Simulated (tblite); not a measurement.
## Molecular dynamics, with input and output: C6H9NO2

System: C6H9NO2, SMILES CC(=O)NC1=CCOC1.
Method: GFN2-xTB Langevin dynamics, gas phase (tblite 0.8.0).

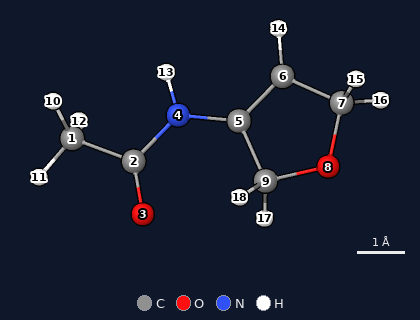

*The input geometry (ball-and-stick view, seen at a tilt; atoms are numbered from 1 in the order of the input).*

Bond lengths as drawn: C–C 1.33 to 1.51 Å, C–H 1.07 to 1.10 Å, C–N 1.37 to 1.39 Å, C–O 1.21 to 1.42 Å and H–N 1.01 Å.

**Input**
```
{"job": {"kind": "md", "xc": "GFN2-xTB", "basis": "xTB", "temperature": 200, "steps": 2000, "every": 50}, "charge": 0, "multiplicity": 1}
C     -3.110028    -0.596380    -0.353147
C     -1.640058    -0.818204    -0.068831
O     -1.203359    -1.775937     0.522280
N     -0.856932     0.193050    -0.558602
C      0.522072     0.288837    -0.469220
C      1.289512     1.265897    -0.944857
C      2.720054     0.967095    -0.629223
O      2.706560    -0.267834     0.072226
C      1.377745    -0.744369     0.205375
H     -3.450350     0.318716     0.127434
H     -3.677982    -1.436610     0.034939
H     -3.278025    -0.515186    -1.425081
H     -1.311452     0.956235    -1.040230
H      0.988048     2.147949    -1.476680
H      3.178550     1.741730     0.003376
H      3.333876     0.865593    -1.536770
H      1.280990    -1.728018    -0.270268
H      1.122018    -0.856248     1.266103
```

The first line tells a small driver script what to run in tblite; the rest is the geometry in Å.

Run as:
```bash
OMP_NUM_THREADS=1 python <driver script> task.json out
```

**Log**
```
t/fs     T/K      E/eV
    0.0   169.6   -775.04655
   25.0   116.5   -774.77331
   50.0   152.8   -774.84035
   75.0    98.2   -774.61944
  100.0   173.5   -774.75178
  125.0   140.3   -774.68161
  150.0   142.8   -774.78372
  175.0   158.1   -774.70608
  200.0   160.7   -774.69436
  225.0   214.8   -774.76381
  250.0   218.5   -774.73562
  275.0   172.2   -774.64022
  300.0   199.7   -774.64091
  325.0   260.8   -774.61917
  350.0   170.1   -774.51541
  375.0   171.7   -774.57938
  400.0   163.6   -774.47506
  425.0   250.9   -774.69468
  450.0   223.5   -774.62599
  475.0   334.1   -774.66078
  500.0   197.6   -774.39335
  525.0   237.4   -774.55768
  550.0   160.2   -774.43771
  575.0   232.9   -774.60800
  600.0   169.1   -774.54770
  625.0   225.3   -774.58401
  650.0   187.4   -774.54076
  675.0   175.6   -774.59611
  700.0   206.7   -774.61796
  725.0   189.0   -774.67186
  750.0   178.1   -774.66573
  775.0   187.4   -774.69835
  800.0   185.8   -774.72278
  825.0   212.7   -774.78389
  850.0   275.5   -774.80660
  875.0   214.1   -774.49144
  900.0   245.9   -774.55308
  925.0   196.3   -774.52779
  950.0   235.6   -774.60117
  975.0   204.7   -774.57265
 1000.0   191.4   -774.55527
```

**Trajectory as extended XYZ (Å, eV, eV/Å), 12 of the 41 frames kept, from step=0 to step=40**
```
18
Properties=species:S:1:pos:R:3:forces:R:3 step=0 time_fs=0.0 energy=-775.04655 temperature=169.6
C    -3.1100   -0.5964   -0.3531    0.0001  -0.0043  -0.0026
C    -1.6401   -0.8182   -0.0688    0.0020  -0.0045  -0.0003
O    -1.2034   -1.7759    0.5223    0.0000   0.0020  -0.0008
N    -0.8569    0.1930   -0.5586    0.0001   0.0005   0.0000
C     0.5221    0.2888   -0.4692    0.0001   0.0038  -0.0037
C     1.2895    1.2659   -0.9449    0.0013   0.0007   0.0006
C     2.7201    0.9671   -0.6292   -0.0017  -0.0019  -0.0007
O     2.7066   -0.2678    0.0722    0.0069  -0.0004   0.0027
C     1.3777   -0.7444    0.2054   -0.0020   0.0045  -0.0042
H    -3.4504    0.3187    0.1274   -0.0021  -0.0049  -0.0049
H    -3.6780   -1.4366    0.0349    0.0013   0.0063   0.0041
H    -3.2780   -0.5152   -1.4251   -0.0033   0.0046   0.0034
H    -1.3115    0.9562   -1.0402    0.0017  -0.0005   0.0014
H     0.9880    2.1479   -1.4767    0.0019  -0.0017   0.0011
H     3.1786    1.7417    0.0034   -0.0054  -0.0005   0.0012
H     3.3339    0.8656   -1.5368   -0.0029  -0.0017   0.0009
H     1.2810   -1.7280   -0.2703   -0.0001  -0.0007   0.0008
H     1.1220   -0.8562    1.2661    0.0023  -0.0012   0.0012
18
Properties=species:S:1:pos:R:3:forces:R:3 step=4 time_fs=100.0 energy=-774.75178 temperature=173.5
C    -3.1195   -0.7104    0.0937   -0.1019   0.3742   0.1010
C    -1.6166   -0.9185    0.0954   -0.1013   0.2867  -0.0675
O    -1.0922   -1.8530    0.6466    0.1487  -0.0743  -0.1613
N    -0.9197    0.1081   -0.5155   -0.4332   1.2375  -0.3518
C     0.4591    0.2864   -0.5785    0.3477  -0.8408   0.4434
C     1.1774    1.2702   -1.1364   -0.0387  -0.3773   0.6704
C     2.6333    0.9346   -0.9491   -0.2935   0.3978   2.6513
O     2.6686   -0.2075   -0.0453    0.2824   0.5661  -0.8346
C     1.3970   -0.7833    0.0423   -0.6826   0.6140  -0.4667
H    -3.3136    0.0104    0.8798   -0.0803   0.2663   0.2100
H    -3.6854   -1.5984    0.3707    0.3667  -0.1312  -0.2124
H    -3.5128   -0.2863   -0.8261    0.1473  -0.1395  -0.1295
H    -1.4178    0.9648   -0.8535    0.2465  -1.2546   0.3749
H     0.8902    2.2297   -1.5515   -0.1035  -0.5315   0.0082
H     3.2089    1.7109   -0.3676   -0.4137  -0.2868  -0.8027
H     3.0932    0.7251   -1.8697    0.8470  -0.3693  -1.2236
H     1.3451   -1.7349   -0.5210   -0.0826   0.2139   0.1335
H     1.1699   -0.9802    1.1032   -0.0549   0.0486  -0.3426
18
Properties=species:S:1:pos:R:3:forces:R:3 step=7 time_fs=175.0 energy=-774.70608 temperature=158.1
C    -3.1579   -0.7329    0.1859   -0.6123   0.5723   0.5050
C    -1.6687   -0.9519    0.2250    0.1418   0.4232  -0.5425
O    -1.1542   -1.9606    0.6258    0.3254  -0.2541   0.2591
N    -0.9473    0.0767   -0.3724    1.0623  -0.8784   0.5735
C     0.4695    0.1145   -0.5029   -1.4929  -2.0611   0.8209
C     1.1482    1.0094   -1.1631   -0.0473   1.2922  -0.7337
C     2.5889    0.7482   -1.0490    1.0235  -0.4396  -1.0731
O     2.7374   -0.3517   -0.1601   -0.9150   0.0353   0.2416
C     1.4270   -0.9357    0.0703    0.0593   0.9106   0.3833
H    -3.5225   -0.0103    0.9330    0.5152   0.2700  -0.4548
H    -3.7682   -1.5879    0.4300    0.4132  -0.7835  -0.0265
H    -3.4211   -0.4418   -0.8156   -0.2170   0.4239  -0.2817
H    -1.3786    0.9357   -0.6489   -0.3914   0.1630  -0.1055
H     0.7294    1.8346   -1.7121    0.1760   0.1151   0.0409
H     3.1655    1.6454   -0.7937    0.0066  -0.1817   0.6827
H     3.0274    0.4476   -2.0349   -0.2425   0.0092   0.1314
H     1.3685   -1.9425   -0.3637   -0.1196   0.3153  -0.2438
H     1.2311   -1.0530    1.1505    0.3147   0.0684  -0.1766
18
Properties=species:S:1:pos:R:3:forces:R:3 step=11 time_fs=275.0 energy=-774.64022 temperature=172.2
C    -3.1689   -0.6023    0.3323    0.4046   0.8933  -0.9080
C    -1.6811   -0.9662    0.1809   -0.8262   2.3539  -0.5751
O    -1.2283   -2.0048    0.5210    0.6440  -1.5639   0.4278
N    -0.9081    0.0595   -0.3622    1.0715   0.0262   0.2330
C     0.5109    0.0824   -0.4594   -0.9805  -0.5674  -0.6149
C     1.2890    0.9851   -1.0546    0.9817  -0.4891   0.9329
C     2.7161    0.4644   -0.9486   -0.0570   0.1271   0.8298
O     2.7025   -0.7824   -0.2622   -1.3194   0.2259   0.0945
C     1.3298   -1.0909    0.0015    0.1308  -0.5738   0.0584
H    -3.3112    0.5079    0.2537    0.0508  -1.0266   0.4186
H    -3.5393   -1.0340    1.2511    0.0018   0.2115   0.1763
H    -3.7581   -1.0382   -0.4834    0.2943  -0.0432   0.1071
H    -1.2508    0.9756   -0.6135   -0.5859  -0.2385   0.0679
H     1.1927    1.9887   -1.4128   -0.5459  -0.0714  -0.0929
H     3.3906    1.1116   -0.3420   -0.2514   0.0383  -0.7205
H     3.0636    0.2662   -1.9445    0.7196   0.2365  -0.6490
H     1.0762   -2.0681   -0.4511   -0.0515   0.4210  -0.2539
H     1.1310   -1.2410    1.0609    0.3184   0.0402   0.4680
18
Properties=species:S:1:pos:R:3:forces:R:3 step=15 time_fs=375.0 energy=-774.57938 temperature=171.7
C    -2.9641   -0.6525    0.3896    0.7847  -0.0123  -1.0689
C    -1.5117   -1.0263    0.0988   -0.6703   0.7105   0.8973
O    -1.1064   -2.0759    0.4966    0.7037  -1.6309   0.2008
N    -0.7014   -0.0613   -0.3893    0.7079   0.9108  -0.7807
C     0.7130   -0.1246   -0.4519   -1.3520  -0.0968  -0.0448
C     1.5614    0.7834   -0.9097   -0.0835  -1.7986   1.1836
C     2.9234    0.2587   -0.7180    1.4578  -0.0513  -1.6344
O     2.8477   -0.9681   -0.0345   -0.3122   0.3554  -0.1371
C     1.4620   -1.2863    0.1203    0.5912   0.3005   0.4330
H    -3.2595    0.2526   -0.1238   -0.1400   0.2596   0.3036
H    -3.0333   -0.6292    1.4661   -0.2871   0.2627   0.0895
H    -3.5416   -1.4744    0.0002   -0.4193  -0.2347   0.0904
H    -1.1403    0.7610   -0.8079    0.3510  -0.2476   0.2314
H     1.3979    1.6645   -1.3813   -0.5353   2.2000  -1.0679
H     3.6522    0.9743   -0.3136   -0.2464  -0.1714   0.6539
H     3.3448    0.0641   -1.7422   -0.0155  -0.0811   0.1496
H     1.2307   -2.2331   -0.3818   -0.0298   0.0748   0.3835
H     1.3233   -1.2730    1.2031   -0.5047  -0.7497   0.1171
18
Properties=species:S:1:pos:R:3:forces:R:3 step=18 time_fs=450.0 energy=-774.62599 temperature=223.5
C    -2.9951   -0.7353    0.0578    1.1712   0.9781   0.5816
C    -1.5019   -1.0633    0.2030   -0.8456   1.4173  -0.1029
O    -1.1134   -2.0814    0.6802    0.4276  -1.4357   0.5618
N    -0.6671   -0.0828   -0.2283    0.9871   0.2721  -0.6248
C     0.7408   -0.2309   -0.3157   -1.6832   0.2172   0.2937
C     1.5594    0.6243   -0.8893    1.3612  -0.2218   0.7740
C     2.9807    0.1514   -0.6840   -0.5815  -0.4225  -1.2040
O     2.8561   -0.9693    0.1567    0.2331  -0.5196   0.4466
C     1.4979   -1.2885    0.3891   -0.3457  -0.8400   0.9525
H    -3.2786    0.2518    0.5409    0.3833  -1.0935  -1.0891
H    -3.4586   -1.5169    0.5934   -0.8852  -0.7385   0.5206
H    -3.1772   -0.8718   -0.9954   -0.5362   0.5698  -0.2183
H    -1.0345    0.7465   -0.6945    0.0735  -0.3637   0.2243
H     1.3589    1.5323   -1.3424   -0.4035   1.2142  -0.8243
H     3.7427    0.8231   -0.2964   -0.2853   0.3875   0.3099
H     3.3384   -0.1437   -1.7026    0.1632  -0.1817   0.3153
H     1.2613   -2.3415    0.1069    0.2134   0.5922  -0.2901
H     1.2155   -1.2646    1.4851    0.5526   0.1688  -0.6266
18
Properties=species:S:1:pos:R:3:forces:R:3 step=22 time_fs=550.0 energy=-774.43771 temperature=160.2
C    -3.1003   -0.7055   -0.0757    1.5473  -1.7245   0.8466
C    -1.6223   -1.1088    0.1120    0.8828   1.0514   1.4899
O    -1.2621   -1.9593    0.9042   -0.3661   0.0427  -0.7994
N    -0.7226   -0.1764   -0.3918   -0.2087   0.0305  -0.8181
C     0.6869   -0.1089   -0.2900   -1.1336  -1.8209   1.4965
C     1.4875    0.6326   -1.0009    1.3681   0.8305  -0.9711
C     2.9409    0.2208   -0.6613   -1.4555   0.8922  -1.7618
O     2.8692   -0.6795    0.3639    0.5570  -0.3860   1.4304
C     1.5586   -1.0145    0.6469   -2.1156   1.0902   0.2534
H    -3.4268   -0.5572    0.9585   -0.2656   0.2649  -0.4418
H    -3.5602   -1.6068   -0.4534   -0.5159  -0.0069  -0.1628
H    -3.2143    0.1183   -0.7204   -0.3004   0.8263  -0.4545
H    -1.1115    0.3831   -1.1679    0.5047  -0.1770   0.6317
H     1.2015    1.3298   -1.7986    0.4483  -0.3888   0.5662
H     3.5587    1.0824   -0.4364    0.3381   0.1188   0.1145
H     3.2890   -0.3250   -1.5429    0.5594   0.2572  -0.4360
H     1.3402   -2.0305    0.4135   -0.0984  -1.1205  -0.2864
H     1.2971   -0.8913    1.7333    0.2542   0.2200  -0.6973
18
Properties=species:S:1:pos:R:3:forces:R:3 step=25 time_fs=625.0 energy=-774.58401 temperature=225.3
C    -3.0398   -0.7672   -0.0267    0.1720   1.0914   0.4242
C    -1.5872   -1.0660    0.1347    0.8714  -0.8658   1.4822
O    -1.1764   -2.0074    0.8011   -0.4161   0.4826  -0.6939
N    -0.7419   -0.1151   -0.3509   -0.0733   0.0054  -0.1198
C     0.6348   -0.1305   -0.2607   -0.3533  -1.8792   1.1273
C     1.5131    0.4199   -1.0458   -0.2059   2.1374  -1.8895
C     2.8828    0.2797   -0.5909    1.0505  -1.0453   1.2378
O     2.7438   -0.6062    0.5847    0.5280   0.4591  -0.9430
C     1.4120   -1.0379    0.6984   -0.6339  -0.1113  -0.9245
H    -3.4056   -0.4229    0.9551   -0.0564  -0.5064  -0.3086
H    -3.5461   -1.6262   -0.3841   -0.5855  -0.7170   0.0001
H    -3.1954    0.0576   -0.6996   -0.1160   0.2721  -0.4413
H    -1.1347    0.5792   -0.9576   -0.0408   0.3265  -0.2583
H     1.2824    1.1962   -1.7593    0.0013  -0.1489  -0.3187
H     3.2306    1.2558   -0.2332    0.3749  -0.0278   0.0613
H     3.6419   -0.1229   -1.3214   -0.7618   0.1255   0.5968
H     1.2708   -2.1028    0.3216    0.2005   0.8577   0.8000
H     1.0611   -0.8726    1.7141    0.0444  -0.4562   0.1679
18
Properties=species:S:1:pos:R:3:forces:R:3 step=29 time_fs=725.0 energy=-774.67186 temperature=189.0
C    -3.0417   -0.7722   -0.0962    0.5742   0.8002   1.6811
C    -1.5941   -1.0884    0.1331    0.3104   0.3554  -0.3425
O    -1.1931   -2.0686    0.6993    0.1235  -0.5277   0.3823
N    -0.7354   -0.1627   -0.4145   -0.1428   0.4368  -0.0763
C     0.6467   -0.2151   -0.2661   -0.6117  -0.4107   0.1274
C     1.5122    0.5800   -0.8759   -0.3438   1.0986  -0.6270
C     2.8787    0.2583   -0.4615    0.4535  -0.5617   1.2285
O     2.6941   -0.5823    0.6687   -0.6205  -0.8708   0.9738
C     1.3664   -1.2037    0.6320    0.8739   1.6241  -0.0868
H    -3.3651   -0.0380    0.6639    0.2172   0.1665  -0.6826
H    -3.6379   -1.6054    0.1118   -0.7217  -1.4970   0.1240
H    -3.1494   -0.4814   -1.0906   -0.5152   0.8343  -1.3609
H    -1.0841    0.6747   -0.9085    0.1584  -0.7997   0.4176
H     1.3077    1.4319   -1.5132   -0.0889  -0.3306   0.0357
H     3.5385    1.0611   -0.1358   -0.2306   0.4592   0.0449
H     3.4477   -0.3167   -1.1634    0.3383  -0.4012  -1.1251
H     1.4673   -2.1827    0.2025   -0.1621  -0.5977  -0.3109
H     0.9316   -1.2932    1.6436    0.3879   0.2219  -0.4032
18
Properties=species:S:1:pos:R:3:forces:R:3 step=33 time_fs=825.0 energy=-774.78389 temperature=212.7
C    -2.9820   -0.7036   -0.3711   -0.7338   1.1895   0.0647
C    -1.5904   -1.0038   -0.0054    0.9316  -1.2703   0.4952
O    -1.2375   -1.9657    0.6427   -0.3209  -0.1921   0.1961
N    -0.6850   -0.1558   -0.5431    0.4579   0.5065   0.0615
C     0.6744   -0.1914   -0.2905    1.0006   0.0667   0.0090
C     1.6475    0.6046   -0.7637   -1.8226   0.8512  -0.9899
C     2.9579    0.1976   -0.2507    0.5132   1.1474   0.9051
O     2.6734   -0.7355    0.7446   -0.4184  -1.3588   0.3055
C     1.3503   -1.2568    0.5602   -0.1774   0.4696   0.4312
H    -3.2692    0.2567    0.1057   -0.0408  -0.4989  -0.3749
H    -3.6465   -1.4774   -0.0602   -0.3608  -0.4688   0.4267
H    -3.0563   -0.6303   -1.4422   -0.1032   0.2733  -0.4376
H    -1.0529    0.6670   -0.9793    0.0829   0.3857  -0.3653
H     1.5153    1.4785   -1.4268    0.1023  -0.7361   0.5068
H     3.4259    1.0614    0.3042    0.1452  -0.5297  -0.7244
H     3.6120   -0.1838   -1.0445    0.1949  -0.0304   0.0815
H     1.3122   -2.2166    0.0383    0.2856  -0.1392  -0.1364
H     0.8894   -1.4349    1.5541    0.2641   0.3344  -0.4545
18
Properties=species:S:1:pos:R:3:forces:R:3 step=36 time_fs=900.0 energy=-774.55308 temperature=245.9
C    -2.9661   -0.5180   -0.5206   -0.3481  -0.3655  -0.9667
C    -1.6408   -0.9793    0.0368    0.1965  -0.5642  -0.8151
O    -1.4563   -1.9779    0.6909   -0.2807   0.3473   0.3226
N    -0.6325   -0.2405   -0.4910    0.7903   1.4776  -0.6077
C     0.7201   -0.1890   -0.2070    0.0660  -2.2946   0.8195
C     1.6477    0.6433   -0.6127    0.4502   0.8930  -1.4721
C     2.9987    0.2131   -0.1193   -0.0412  -1.6704  -1.7216
O     2.7900   -0.9972    0.6272   -0.6428   0.7903  -0.2999
C     1.3938   -1.2781    0.6435   -0.4908   0.0592   0.6294
H    -3.0877    0.5580   -0.5875    0.1107   0.1227   0.5044
H    -3.7301   -0.9758    0.0942   -0.3157   0.0669  -0.1813
H    -3.0789   -0.8338   -1.6001    0.1542  -0.1689   1.1585
H    -0.8537    0.4902   -1.1704   -0.3072  -0.2219   0.3408
H     1.4997    1.4761   -1.3171    0.2650  -0.4347   0.6444
H     3.3679    0.9891    0.4681    1.1069   1.1762   1.2848
H     3.7623   -0.0385   -0.9525   -1.0373   0.4748   0.8822
H     1.2627   -2.3220    0.2324   -0.2576   0.9849   0.6111
H     0.9683   -1.1474    1.7050    0.5817  -0.6727  -1.1333
18
Properties=species:S:1:pos:R:3:forces:R:3 step=40 time_fs=1000.0 energy=-774.55527 temperature=191.4
C    -2.8898   -0.4818   -0.6880    0.1905   0.5948   0.3861
C    -1.5412   -0.8852   -0.0707   -0.8408   0.5330  -0.8085
O    -1.2696   -1.9033    0.4906   -0.8637  -1.2598   0.5596
N    -0.5861    0.0353   -0.2864   -0.2349   2.1197  -0.7707
C     0.7493   -0.1360   -0.1369    1.4668  -1.6078   0.5882
C     1.7864    0.6420   -0.4576    0.2242  -0.5458   0.3661
C     3.0655   -0.0789   -0.1326    0.0799  -0.2587   1.6823
O     2.6775   -1.3885    0.2523   -0.2728  -0.7088  -0.2990
C     1.2725   -1.4684    0.4614    0.4014   0.6483  -0.8898
H    -3.5010    0.1194   -0.0287    0.0907   0.0691   0.7659
H    -3.4781   -1.3478   -0.8829   -0.1839  -0.7039  -0.3533
H    -2.8263    0.1711   -1.5623    0.4765  -0.5132  -0.1498
H    -0.8378    0.9378   -0.6882   -0.0832  -0.2223   0.0309
H     1.8133    1.6566   -0.7724   -0.1803   0.2810  -0.2760
H     3.5890    0.3110    0.7993   -0.3476   0.3899  -0.8531
H     3.8216   -0.1927   -0.9021   -0.0597   0.2698  -0.4157
H     0.8660   -2.4264    0.0946    0.2835   0.5348  -0.6264
H     1.0588   -1.5319    1.5078   -0.1467   0.3799   1.0632
```

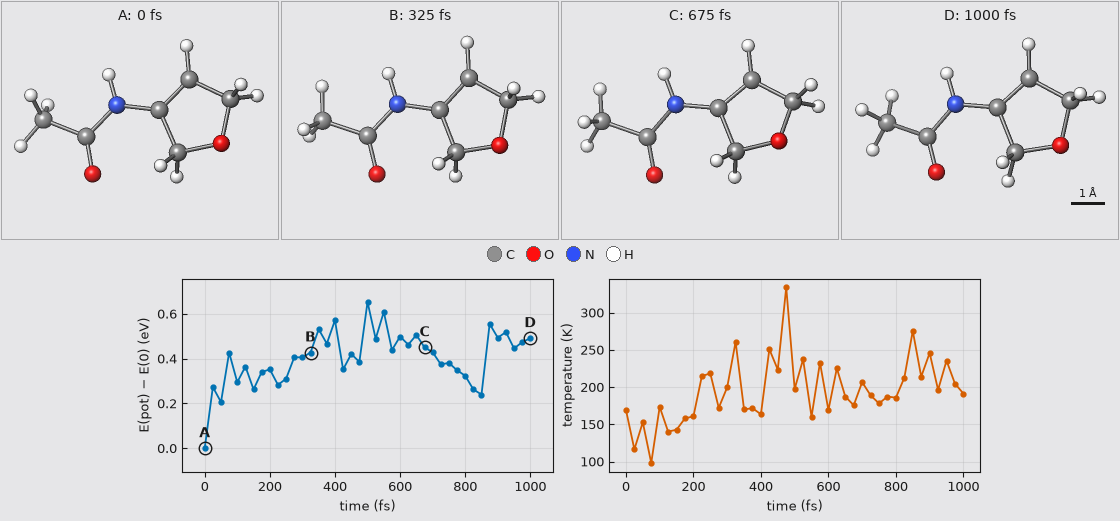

*Frames of the molecular dynamics (ball-and-stick, seen at a tilt) above the curves, on which the letters mark them.*

The trajectory kept here has 41 frames over 1000 fs. The temperature starts at 170 K, ranges from 98 to 334 K and averages 205 K over the second half. The potential energy ends 0.491 eV above its first value. After an unweighted best fit of the last frame on the first, the root-mean-square displacement is 0.27 Å, and H11 has moved furthest (0.56 Å).

**Results in brief**

- outcome: finished
- mean temperature over the second half: 205 K
- trajectory: 41 frames kept, 1000 fs
- hardware: 1 CPU thread, shared host
- wall time: 13 s
- peak memory: 0.18 GiB

Hardware used: one thread of Intel Xeon Platinum 8488C. The machine was shared with other jobs.
